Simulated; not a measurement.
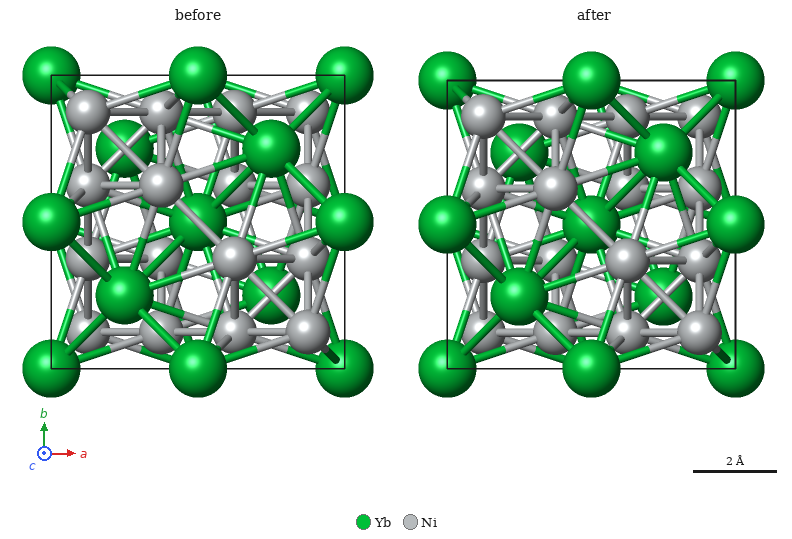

The structure of solid YbNi2 (a generated structure, set up in Fd-3m) before (left) and after (right) a relaxation, at one scale.

A ball-and-stick model of the conventional cell (4 times the calculation's cell), seen along the c axis. Lengths and directions refer to the drawn axes.

The calculation used DFT PBEsol, scalar-relativistic, plane waves, PAW; settings changed.

Input
```yaml
crystal:
  lattice:
    - [0.0, 3.56129579, 3.56129579]
    - [3.56129579, 0.0, 3.56129579]
    - [3.56129579, 3.56129579, 0.0]
  atoms:
    - { symbol: Yb, position: [0.75, 0.75, 0.75] }
    - { symbol: Yb, position: [0.5, 0.5, 0.5] }
    - { symbol: Ni, position: [0.125, 0.125, 0.125] }
    - { symbol: Ni, position: [0.625, 0.125, 0.125] }
    - { symbol: Ni, position: [0.125, 0.625, 0.125] }
    - { symbol: Ni, position: [0.125, 0.125, 0.625] }
basis:
  ecutwfc: "36.7 Ry"
kpoints:
  mp_grid: { grid: [8, 8, 8] }
hamiltonian:
  xc: pbesol
scf:
  occupations: { method: gaussian, width: 0.05 }
output:
  forces: true
  eigenvalues: true
  stress: true
relax:
  adjacent_minimum: "off"
  f_tol: 0.005
  max_steps: 80
  cell: { stress_tol: 0.05 }
```

Run as
```bash
dft run input.yaml --threads 8 --pin off --max-ram 14336MiB --backend cpu --events-out ev --progress --plain --runs-dir out
```

Describe what moved and what it gained.

Answer. The atoms keep their places relative to the cell (all moves are under 0.005 Å). Cell: a = b = c 7.123 → 7.000 Å (−1.7 %). Volume −5.1 %. Among the contacts that change: Yb1–Yb2 3.084 → 3.031 Å, Yb1–Ni3 2.953 → 2.902 Å, Ni3–Ni4 2.518 → 2.475 Å. The space group stays Fd-3m (No. 227). The energy falls by 14.6 meV per atom in 2 accepted moves (3 points after the start). All forces vanish by symmetry, so only the cell relaxes. Pressure: −5.84 GPa at the start and 0.01 GPa at the end. The SCF was repeated once at an unchanged geometry on a basis and grid sized afresh for the cell, which shifted the energy by 0.1 meV per atom at most. Cost: 11 s on 8 threads of Arm Neoverse V2 (shared host), peak memory 0.79 GiB.

Limits of the set-up: an element that often carries a moment was run without spin polarisation; 4f states are treated without a Hubbard U.
